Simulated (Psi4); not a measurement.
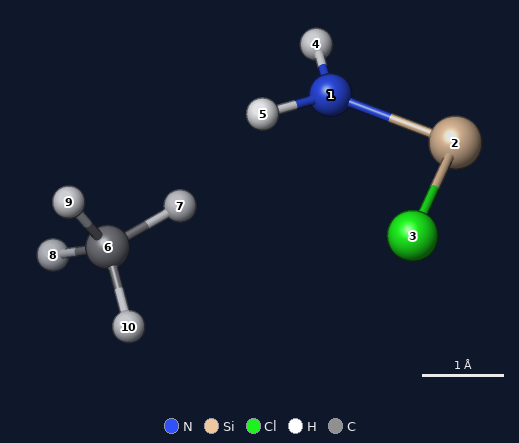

The input geometry (ball-and-stick view, seen at a tilt; atoms are numbered from 1 in the order of the input). Bond lengths as drawn: Cl–Si 2.09 Å, C–H 1.08 Å, H–N 1.01 Å and N–Si 1.71 Å.

CH6ClNSi: interaction calculation (part 1 of 2)

- system: CH6ClNSi, SMILES N[Si]Cl.C
- method: SAPT0/aug-cc-pVDZ, RHF (Psi4 1.11)

The geometry comes from this level: GFN2-xTB.

**Input (input.in)**
```
memory 1600 mb

molecule molecule1 {
  0 1
  N     -1.194050    -0.180090     1.268140
  Si    -0.753530    -1.006440     2.693510
  Cl    -0.413800    -2.888390     1.855820
  H     -1.453720     0.791590     1.249890
  H     -1.226150    -0.605140     0.351380
  --
  0 1
  C      1.007310     0.777750    -1.483180
  H      0.711170     1.137270    -0.506150
  H      1.412990     1.597430    -2.061950
  H      0.148760     0.366230    -1.998440
  H      1.761020     0.009790    -1.369030
  symmetry c1
  no_reorient
  no_com
}

set {
  basis aug-cc-pVDZ
  scf_type df
  freeze_core true
}

E = energy('sapt0')
```

Run on 1 thread of AMD EPYC (Zen 5), 24 GiB of memory available, shared host.

Launch command:
```bash
psi4 -n 1 input.in input.out
```

**What the program printed**
```
Psi4 1.11 release

   => Loading Basis Set <=

    Name: AUG-CC-PVDZ
    Role: ORBITAL
    Keyword: BASIS

   => Loading Basis Set <=

    Name: AUG-CC-PVDZ
    Role: ORBITAL
    Keyword: BASIS

  //>>>>>>>>>>>>>>>>>>>>>>>>>>>>>>>>>>>//
  //              Dimer HF             //
  //<<<<<<<<<<<<<<<<<<<<<<<<<<<<<<<<<<<//

   => Loading Basis Set <=

    Name: AUG-CC-PVDZ
    Role: ORBITAL
    Keyword: BASIS

         ---------------------------------------------------------
                                   SCF
                              RHF Reference
                        1 Threads,   1525 MiB Core
         ---------------------------------------------------------

  ==> Geometry <==

    Molecular point group: c1
    Full point group: C1

    Geometry (in Angstrom), charge = 0, multiplicity = 1:

       Center              X                  Y                   Z               Mass
    ------------   -----------------  -----------------  -----------------  -----------------
         N           -1.194050000000    -0.180090000000     1.268140000000    14.003074004430
         SI          -0.753530000000    -1.006440000000     2.693510000000    27.976926534650
         CL          -0.413800000000    -2.888390000000     1.855820000000    34.968852682000
         H           -1.453720000000     0.791590000000     1.249890000000     1.007825032230
         H           -1.226150000000    -0.605140000000     0.351380000000     1.007825032230
         C            1.007310000000     0.777750000000    -1.483180000000    12.000000000000
         H            0.711170000000     1.137270000000    -0.506150000000     1.007825032230
         H            1.412990000000     1.597430000000    -2.061950000000     1.007825032230
         H            0.148760000000     0.366230000000    -1.998440000000     1.007825032230
         H            1.761020000000     0.009790000000    -1.369030000000     1.007825032230

  Running in c1 symmetry.

  Rotational constants: A =      0.16809  B =      0.02433  C =      0.02195 [cm^-1]
  Rotational constants: A =   5039.24153  B =    729.46844  C =    657.93651 [MHz]
  Nuclear repulsion =  191.233077759072813

  Charge       = 0
  Multiplicity = 1
  Electrons    = 50
  Nalpha       = 25
  Nbeta        = 25

  ==> Algorithm <==

  SCF Algorithm Type is DF.
  DIIS enabled.
  MOM disabled.
  Fractional occupation disabled.
  Guess Type is SAD.
  Energy threshold   = 1.00e-08
  Density threshold  = 1.00e-08
  Integral threshold = 1.00e-12

  ==> Primary Basis <==

  Basis Set: AUG-CC-PVDZ
    Blend: AUG-CC-PVDZ
    Number of shells: 70
    Number of basis functions: 154
    Number of Cartesian functions: 162
    Spherical Harmonics?: true
    Max angular momentum: 2

   => Loading Basis Set <=

    Name: (AUG-CC-PVDZ AUX)
    Role: JKFIT
    Keyword: DF_BASIS_SCF

  ==> Integral Setup <==

  DFHelper Memory: AOs need 0.115 GiB; user supplied 1.118 GiB.
  SCF_SUBTYPE=INCORE selected. In-core MEM_DF algorithm will be used.
  Using in-core AOs.

  ==> MemDFJK: Density-Fitted J/K Matrices <==

    J tasked:                   Yes
    K tasked:                   Yes
    wK tasked:                   No
    Memory [MiB]:              1144
    Algorithm:                 Core
    Schwarz Cutoff:           1E-12
    Mask sparsity (%):       1.1553
    Fitting Condition:        1E-10

   => Auxiliary Basis Set <=

  Basis Set: (AUG-CC-PVDZ AUX)
    Blend: AUG-CC-PVDZ-JKFIT
    Number of shells: 208
    Number of basis functions: 620
    Number of Cartesian functions: 712
    Spherical Harmonics?: true
    Max angular momentum: 3

  Minimum eigenvalue in the overlap matrix is 5.5682447582E-04.
  Reciprocal condition number of the overlap matrix is 5.1615333853E-05.
    Using symmetric orthogonalization.

  ==> Pre-Iterations <==

  SCF Guess: Superposition of Atomic Densities via on-the-fly atomic UHF (no occupation information).

   -------------------------
    Irrep   Nso     Nmo
   -------------------------
     A        154     154
   -------------------------
    Total     154     154
   -------------------------

  ==> Iterations <==

                           Total Energy        Delta E     RMS |[F,P]|

   @DF-RHF iter SAD:  -843.14561811642329   -8.43146e+02   0.00000e+00
   @DF-RHF iter   1:  -844.13627911487936   -9.90661e-01   3.81360e-03 DIIS/ADIIS
   @DF-RHF iter   2:  -844.26869352948620   -1.32414e-01   2.05716e-03 DIIS/ADIIS
   @DF-RHF iter   3:  -844.31428415251264   -4.55906e-02   3.33054e-04 DIIS/ADIIS
   @DF-RHF iter   4:  -844.31626734487327   -1.98319e-03   1.11976e-04 DIIS/ADIIS
   @DF-RHF iter   5:  -844.31650465558391   -2.37311e-04   1.76049e-05 DIIS
   @DF-RHF iter   6:  -844.31651387963473   -9.22405e-06   3.76807e-06 DIIS
   @DF-RHF iter   7:  -844.31651444110332   -5.61469e-07   1.22490e-06 DIIS
   @DF-RHF iter   8:  -844.31651451942719   -7.83239e-08   3.56300e-07 DIIS
   @DF-RHF iter   9:  -844.31651452521487   -5.78768e-09   9.28011e-08 DIIS
   @DF-RHF iter  10:  -844.31651452555138   -3.36513e-10   2.29667e-08 DIIS
   @DF-RHF iter  11:  -844.31651452557128   -1.98952e-11   7.96960e-09 DIIS
  Energy and wave function converged.

  ==> Post-Iterations <==

    Orbital Energies [Eh]
    ---------------------

    Doubly Occupied:

       1A   -104.816412     2A    -68.837837     3A    -15.577559
       4A    -11.218303     5A    -10.545082     6A     -8.012035
       7A     -8.009876     8A     -8.009608     9A     -6.177897
      10A     -4.280503    11A     -4.279780    12A     -4.278738
      13A     -1.170811    14A     -1.083333    15A     -0.953436
      16A     -0.704732    17A     -0.688673    18A     -0.554668
      19A     -0.553308    20A     -0.551722    21A     -0.547957
      22A     -0.482575    23A     -0.465249    24A     -0.432868
      25A     -0.352967

    Virtual:

      26A      0.031598    27A      0.038583    28A      0.046925
      29A      0.053118    30A      0.058633    31A      0.067652
      32A      0.072080    33A      0.084389    34A      0.087014
      35A      0.107867    36A      0.115955    37A      0.138409
      38A      0.144821    39A      0.149914    40A      0.156197
      41A      0.160468    42A      0.170622    43A      0.183699
      44A      0.191768    45A      0.199660    46A      0.215163
      47A      0.222313    48A      0.229479    49A      0.250919
      50A      0.272013    51A      0.281068    52A      0.290447
      53A      0.298331    54A      0.301945    55A      0.316431
      56A      0.319918    57A      0.346746    58A      0.363662
      59A      0.379229    60A      0.394176    61A      0.409588
      62A      0.412643    63A      0.427218    64A      0.435604
      65A      0.448245    66A      0.462403    67A      0.465501
      68A      0.479697    69A      0.491868    70A      0.511104
      71A      0.515638    72A      0.528535    73A      0.536421
      74A      0.546036    75A      0.557109    76A      0.563613
      77A      0.579474    78A      0.600951    79A      0.604087
      80A      0.620140    81A      0.627718    82A      0.641878
      83A      0.651641    84A      0.656231    85A      0.670739
      86A      0.683096    87A      0.691526    88A      0.702097
      89A      0.730596    90A      0.742301    91A      0.756875
      92A      0.766714    93A      0.779562    94A      0.790292
      95A      0.807349    96A      0.833186    97A      0.850224
      98A      0.925254    99A      0.953433   100A      0.979046
     101A      0.988940   102A      0.993716   103A      1.034202
     104A      1.047321   105A      1.068654   106A      1.103953
     107A      1.122719   108A      1.167632   109A      1.182556
     110A      1.265357   111A      1.336142   112A      1.356395
     113A      1.366729   114A      1.408668   115A      1.438576
     116A      1.459687   117A      1.469697   118A      1.492561
     119A      1.511287   120A      1.572574   121A      1.597177
     122A      1.696663   123A      1.750621   124A      1.762414
     125A      1.897159   126A      1.906175   127A      1.947529
     128A      1.954148   129A      2.027895   130A      2.083529
     131A      2.088666   132A      2.133729   133A      2.229628
     134A      2.233587   135A      2.237123   136A      2.250271
     137A      2.297232   138A      2.318194   139A      2.344864
     140A      2.360649   141A      2.392271   142A      2.464522
     143A      2.559850   144A      2.647975   145A      2.660235
     146A      2.676146   147A      2.804390   148A      2.860892
     149A      2.917818   150A      2.955304   151A      2.980539
     152A      3.011964   153A      3.326784   154A      3.501583

    Final Occupation by Irrep:
              A
    DOCC [    25 ]
    NA   [    25 ]
    NB   [    25 ]

  @DF-RHF Final Energy:  -844.31651452557128

   => Energetics <=

    Nuclear Repulsion Energy =            191.2330777590728133
    One-Electron Energy =               -1545.9273250987284882
    Two-Electron Energy =                 510.3777328140844247
    Total Energy =                       -844.3165145255712787

Computation Completed

Properties will be evaluated at   0.000000,   0.000000,   0.000000 [a0]

Properties computed using the SCF density matrix

 Multipole Moments:

 ------------------------------------------------------------------------------------
     Multipole            Electronic (a.u.)      Nuclear  (a.u.)        Total (a.u.)
 ------------------------------------------------------------------------------------

 L = 1.  Multiply by 2.5417464519 to convert [e a0] to [Debye]
 Dipole X            :         34.7764334          -35.0439127           -0.2674794
 Dipole Y            :        107.6369754         -106.7501564            0.8868190
 Dipole Z            :       -123.1234566          122.6464003           -0.4770563
 Magnitude           :                                                    1.0419097

 ------------------------------------------------------------------------------------

	total time  =          2 seconds =       0.03 minutes

  //>>>>>>>>>>>>>>>>>>>>>>>>>>>>>>>>>>>//
  //            Monomer A HF           //
  //<<<<<<<<<<<<<<<<<<<<<<<<<<<<<<<<<<<//

  ==> Geometry <==

    Molecular point group: c1
    Full point group: C1

    Geometry (in Angstrom), charge = 0, multiplicity = 1:

       Center              X                  Y                   Z               Mass
    ------------   -----------------  -----------------  -----------------  -----------------
         N           -1.194050000000    -0.180090000000     1.268140000000    14.003074004430
         SI          -0.753530000000    -1.006440000000     2.693510000000    27.976926534650
         CL          -0.413800000000    -2.888390000000     1.855820000000    34.968852682000
         H           -1.453720000000     0.791590000000     1.249890000000     1.007825032230
         H           -1.226150000000    -0.605140000000     0.351380000000     1.007825032230
      Gh(C)           1.007310000000     0.777750000000    -1.483180000000    12.000000000000
      Gh(H)           0.711170000000     1.137270000000    -0.506150000000     1.007825032230
      Gh(H)           1.412990000000     1.597430000000    -2.061950000000     1.007825032230
      Gh(H)           0.148760000000     0.366230000000    -1.998440000000     1.007825032230
      Gh(H)           1.761020000000     0.009790000000    -1.369030000000     1.007825032230

  Running in c1 symmetry.

  Rotational constants: A =      0.16809  B =      0.02433  C =      0.02195 [cm^-1]
  Rotational constants: A =   5039.24153  B =    729.46844  C =    657.93651 [MHz]
  Nuclear repulsion =  131.875598727701316

  Charge       = 0
  Multiplicity = 1
  Electrons    = 40
  Nalpha       = 20
  Nbeta        = 20

  ==> Iterations <==

                           Total Energy        Delta E     RMS |[F,P]|

   @DF-RHF iter SAD:  -803.45984122914263   -8.03460e+02   0.00000e+00
   @DF-RHF iter   1:  -804.01165206587552   -5.51811e-01   3.05809e-03 DIIS/ADIIS
   @DF-RHF iter   2:  -804.08035508041553   -6.87030e-02   1.87467e-03 DIIS/ADIIS
   @DF-RHF iter   3:  -804.11701491310862   -3.66598e-02   2.08984e-04 DIIS/ADIIS
   @DF-RHF iter   4:  -804.11794051271841   -9.25600e-04   5.21999e-05 DIIS
   @DF-RHF iter   5:  -804.11799738377113   -5.68711e-05   1.23725e-05 DIIS
   @DF-RHF iter   6:  -804.11800236705096   -4.98328e-06   3.62329e-06 DIIS
   @DF-RHF iter   7:  -804.11800289763801   -5.30587e-07   1.14158e-06 DIIS
   @DF-RHF iter   8:  -804.11800296413469   -6.64967e-08   2.98405e-07 DIIS
   @DF-RHF iter   9:  -804.11800296797071   -3.83602e-09   7.81226e-08 DIIS
   @DF-RHF iter  10:  -804.11800296821207   -2.41357e-10   1.99783e-08 DIIS
   @DF-RHF iter  11:  -804.11800296823162   -1.95541e-11   6.00618e-09 DIIS
  Energy and wave function converged.

  ==> Post-Iterations <==

    Final Occupation by Irrep:
              A
    DOCC [    20 ]
    NA   [    20 ]
    NB   [    20 ]

  @DF-RHF Final Energy:  -804.11800296823162

   => Energetics <=

    Nuclear Repulsion Energy =            131.8755987277013162
    One-Electron Energy =               -1374.4520809820503473
    Two-Electron Energy =                 438.4584792861173241
    Total Energy =                       -804.1180029682316217

Computation Completed

Properties will be evaluated at   0.000000,   0.000000,   0.000000 [a0]

Properties computed using the SCF density matrix

 Multipole Moments:
```

Timing: the Psi4 run behind this (10 atoms in its input) took 8.1 s (wall time) on one thread of AMD EPYC 9B45 (Zen 5). The machine was shared, so the time is rough.
